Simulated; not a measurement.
```xyz
18

Al   -0.5291    0.7154   -0.3754
C     0.7265   -2.0597   -1.1163
C    -1.8720    0.3422   -1.7349
C    -0.7331    0.2148    1.5093
H     1.2060   -1.1168   -1.3913
S     1.1594    1.9943   -0.9565
Zn    2.0916    1.9181    0.9818
S     3.0897    1.8093    2.9023
H     1.5053   -2.8038   -0.9516
H     0.1515   -1.9565   -0.1933
H     0.0682   -2.3817   -1.9215
H    -1.4365    0.3047   -2.7364
H    -2.6308    1.1324   -1.7441
H    -2.3920   -0.6017   -1.5492
H    -1.4675   -0.5875    1.6307
H    -1.0986    1.0687    2.0917
H     0.1953   -0.1191    1.9845
H     1.9662    2.1270    3.5699
```

The product side of a reaction path; geometry: PBE0-D4/def2-TZVP.

The calculation used RKS PBE0-D4/def2-TZVPP.

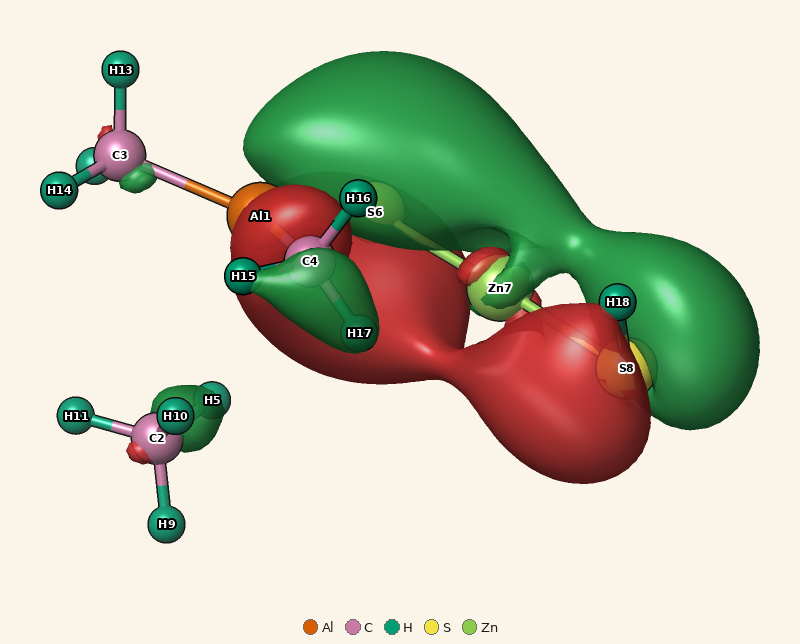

C$_{2}$H$_{7}$AlS$_{2}$Zn···CH$_{4}$. The HOMO−1 at ±0.06 Å⁻³ᐟ² (green and red are the two phases), seen at a tilt.

> Where does this orbital lie, and at what energy?

It lies mainly on S6 (about 55 %), S8 (about 20 %), Zn7 (about 10 %) and Al1 (about 10 %). Its energy is −7.56 eV.

Cost: the PBE0-D4/def2-TZVPP run behind this (18 atoms in its input) needed 3.7 s of wall time on one NVIDIA H100 GPU, with 4 threads of AMD EPYC 7R13. The host and GPU were shared with other jobs. The program was a development build.
